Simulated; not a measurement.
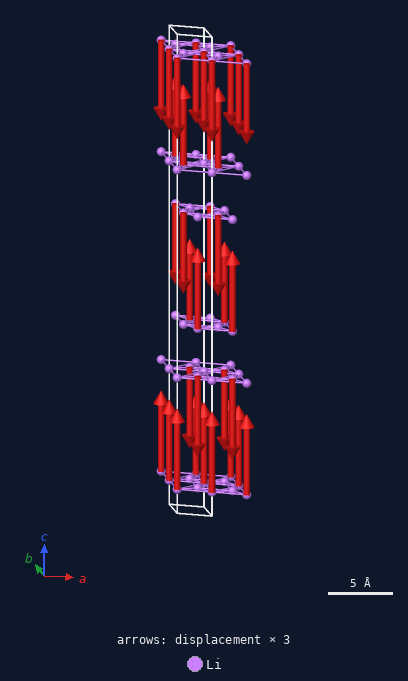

A relaxation of crystalline Li (built on the C_166 type) (coarse preliminary run). The starting structure is drawn; red arrows show the displacements (the part carried along by the change of the cell is left out), 3 times their true length.

A ball-and-stick model of the conventional cell (3 times the calculation's cell), repeated 2 × 2 × 1 with one cell outlined, seen slightly off an axis. Lengths and directions refer to the drawn axes.

Case: C type (R-3m, No. 166).

These are results of DFT PBE, scalar-relativistic, plane waves, PAW, not measurements. Settings: plane-wave cutoff 420 eV; k-point mesh 6 × 6 × 6; occupations gaussian; smearing width 0.1 eV; no spin polarisation; cell and atoms relaxed; force threshold 0.04 eV/Å; at most 70 steps.

Q: What happened in the run?

A: The largest moves relative to the cell, 2.21 Å, are those of Li atoms. The volume changes by −14.1 %, with a = b 2.889 → 3.094 Å (+7.1 %), c 39.284 → 29.419 Å (−25.1 %). Among the contacts that change: Li–Li 9.317 → 3.026 Å, Li–Li 1.668 → 3.037 Å, Li–Li 4.292 → 3.033 Å, Li–Li 2.889 → 3.094 Å. New bonds form: Li–Li (4.29 → 3.03 Å), Li–Li (9.32 → 3.03 Å). The space group stays R-3m (No. 166). After 24 accepted moves (25 points after the start) the energy has fallen by 2080 meV per atom. Largest force component: 0.34 eV/Å at the start, 0.011 eV/Å at the end. The pressure goes from 14.65 to −0.01 GPa. The SCF was repeated once at an unchanged geometry on a basis and grid sized afresh for the cell, which shifted the energy by less than 0.05 meV per atom at most. The run took about 60 core-seconds on a shared host.
